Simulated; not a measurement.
# Layer-resolved density of states of 1T-SbTeI monolayer

The density of states of 1T-SbTeI monolayer, projected onto the atoms of each layer (PBE-D3(BJ), 12 × 12 k-points in the plane). Symbols along the top name the layers, the dashed line is the valence edge. The brightest or darkest 1 % of values share one colour.

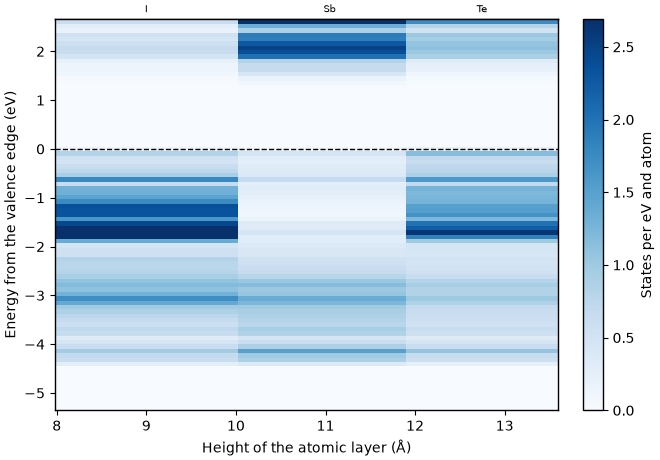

On this mesh of k-points the gap is 1.27 eV, and no layer has states in it. In the top 1 eV of the valence band several layers, among them the Te one at 12.7 Å, have the most states per atom (0.93 per eV), in the lowest 1 eV of the conduction band the Sb layer at 11.0 Å (1.17). Only some of the empty bands were computed, so the map stops below the last of them and may lack states near its top. Spin–orbit coupling is left out. Whether such a sheet can be made isn't tested here.

Measured cost: 29 s on 4 threads of Intel Xeon Platinum 8259CL at 2.50GHz (Skylake/Cascade Lake), shared host (SCF, bands and DOS, PBE-D3(BJ), SbTeI, 3 atoms, k-mesh 12×12×1, cutoff 420 eV).
